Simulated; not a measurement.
## How basis sets differ on BH3 (borane)

The species is BH3 (4 atoms), meant as a singlet with charge 0. As SMILES, `B`. The shape is that of a PBE0-D4/def2-TZVP optimisation.

Quantity: the vertical ionisation energy (to the doublet cation), in eV. The values are calculated.

```tsv
level	kind	program	value (eV)	CPU time (all runs)
HSE06/cc-pVDZ	range-separated hybrid	unnamed code	12.99	1.5 s
HSE06/cc-pVTZ	range-separated hybrid	unnamed code	13.02	2.4 s
HSE06/cc-pVQZ	range-separated hybrid	unnamed code	13.02	5.4 s
HSE06/cc-pV5Z	range-separated hybrid	unnamed code	13.02	14 s
```

The values span 12.99 to 13.02 eV. CPU times are rough (shared hosts): they show what a rung costs within a factor of a few.

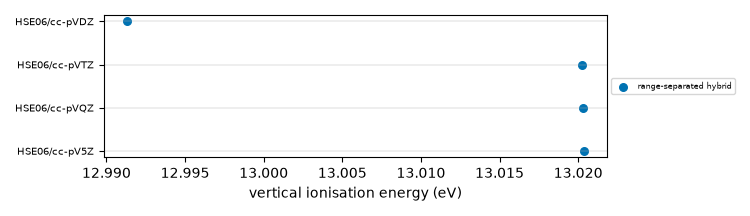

The values of the table, level by level.
